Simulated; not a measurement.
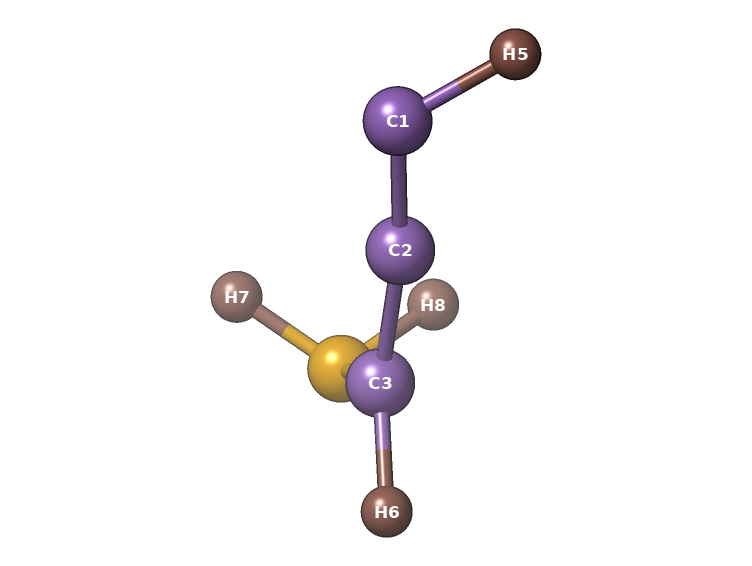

N4 lies behind C3. The molecule seen a little off the C3–N4 bond, C3 in front. Depth is shown by fading: the farther an atom, the more it takes the colour of the background. State: charge −1, singlet. The geometry was computed by an optimisation with PBE-D4/def2-SVPD. No frequency run is at hand to confirm it as a minimum.

**What is the torsion angle C2–C3–N4–H7? The sign is positive where the front bond must turn clockwise to cover the back bond.**

−54°, synclinal (gauche).

Timing: the calculation behind this (8 atoms in its input) needed 16 s of wall time on 2 threads of Arm Neoverse V2. The host was shared, so the time is rough. The program was a development build.
